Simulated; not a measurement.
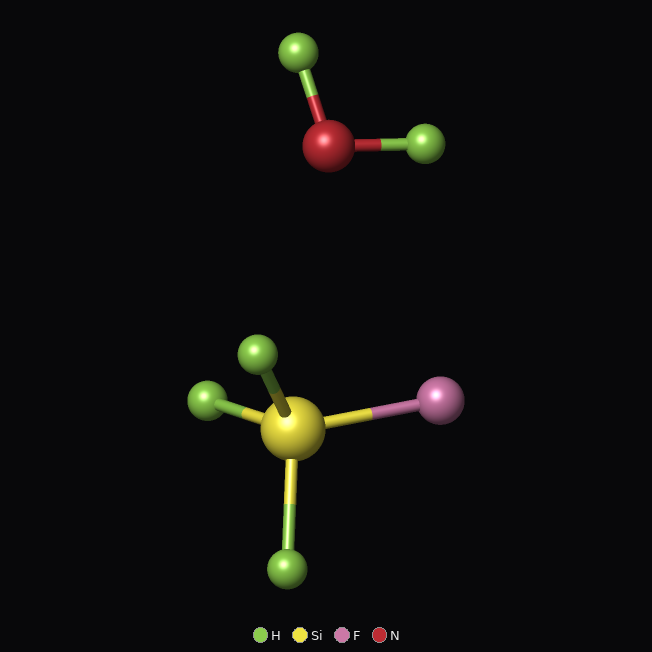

The species is neutral and a spin doublet. Harmonic vibrations computed with UKS PBE0-D4/def2-TZVP at a stationary point of the same level.

Question: Is this a minimum or a saddle point?

Answer: A minimum: no imaginary frequency, and the lowest mode lies at 62 cm⁻¹.

Question: How many vibrational modes are there, and where do they lie?

Answer: 18 modes: 62, 81, 113, 134, 202, 268, 718, 720, 865, 938, 975, 985, 1521, 2221, 2260, 2270, 3401, 3502 cm⁻¹.

The PBE0-D4/def2-TZVP vibrational analysis behind this (8 atoms in its input) took 27 s (wall time) on 4 threads of Intel Xeon 6975P-C. The host was shared, and the program was a development build.
